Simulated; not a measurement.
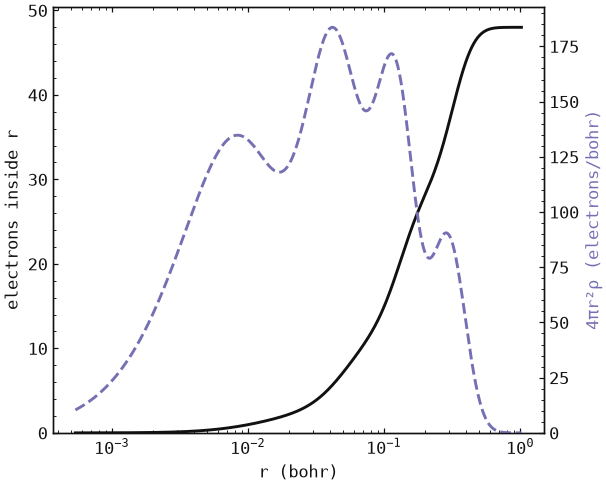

The neptunium ion Np⁴⁵⁺; electrons: [Kr] 4d10 4f2 (high spin). Level of theory: scalar-relativistic Kohn-Sham, PBEsol, spin-polarised, spherical densities, point nucleus. Computed with the in-house radial solver.

```
Z 93
configuration [Kr] 4d10 4f2
relativity scalar-relativistic
functional pbe_sol,pbe_sol
spin polarised
nucleus point
c 137.035999084
```

The plot shows the number of electrons inside radius r (solid) and the radial density 4πr²ρ (dashed).

**Read the plot.**

The count levels off at 48 electrons. Half of them lie within 0.158 bohr, 90 % within 0.387 bohr and 99 % within 0.548 bohr. The radial density has minima at 0.0169, 0.0737 and 0.215 bohr, where the count stands at 1.8, 10.9 and 29.4; these part the shells that the density resolves.

The run behind this took 0.29 s on one thread (processor not recorded).
